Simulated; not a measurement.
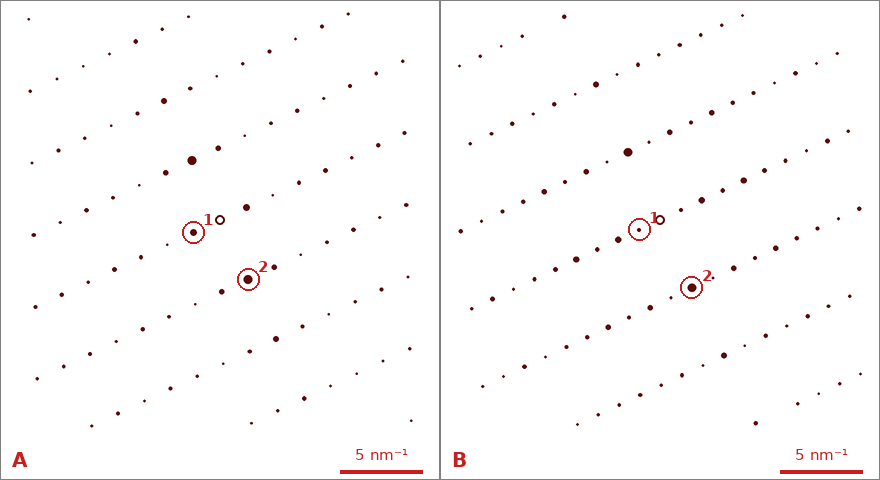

Kinematic electron diffraction patterns (120 kV, B = 0.5 Å², same scale) along [1-10] of the run's own cell, for the start and the end of one relaxation of CaMg2Ag2 with the program, DFT, PAW plane waves, r2scan. k mesh 8×8×5. The start is a generated model structure, and the relaxation ends in the nearest stationary point of its symmetry, not necessarily the ground state. Spot 1 is 0 0 -1 and spot 2 is 1 1 0 in both.

Start structure:

```
CELL_PARAMETERS angstrom
4.34785 0.00000 0.00000
-2.17392 3.76535 0.00000
0.00000 0.00000 7.04257
ATOMIC_POSITIONS crystal
Ca 0.00000 0.00000 0.00000
Mg 0.33330 0.66670 0.63010
Mg 0.66670 0.33330 0.36990
Ag 0.33330 0.66670 0.24130
Ag 0.66670 0.33330 0.75870
```

Q: Which pattern belongs to the start structure, and which to the relaxed one?

A: B is the start: its cell gives d(1) = 7.043 Å, d(2) = 2.174 Å and an angle of 90.0°. A is the relaxed structure, with d(1) = 5.593 Å (-20.6 %), d(2) = 2.478 Å (+14.0 %) and 90.0°.

Q: Name reflections whose intensity changes strongly on relaxation.

A: 0 0 2 goes from 28 to 0.022 % of the strongest spot; 1 1 -2 goes from 15 to 0.075 % of the strongest spot; 1 1 -1 goes from 0.53 to 14 % of the strongest spot.

Q: Summarise the relaxation behind the change.

A: The volume changed by +3.2 % to 23.79 Å³ an atom; with the mean shift removed, the atoms moved by up to 0.52 Å relative to the cell; the space group stayed P-3m1 (No. 164); the free energy fell by 130 meV an atom. Relaxed cell: a = 4.956 Å, b = 4.956 Å, c = 5.593 Å, α = 90.00°, β = 90.00°, γ = 120.00°.

Timing: the run behind this (5 atoms in its input) needed 3.1 min of wall time on 2 threads of Arm Neoverse V2. Launch command: `dft run input.yaml --threads 2 --pin off --max-ram 3584MiB --backend cpu --events-out ev --progress --plain --runs-dir out`. The host was shared, and the program was a development build.
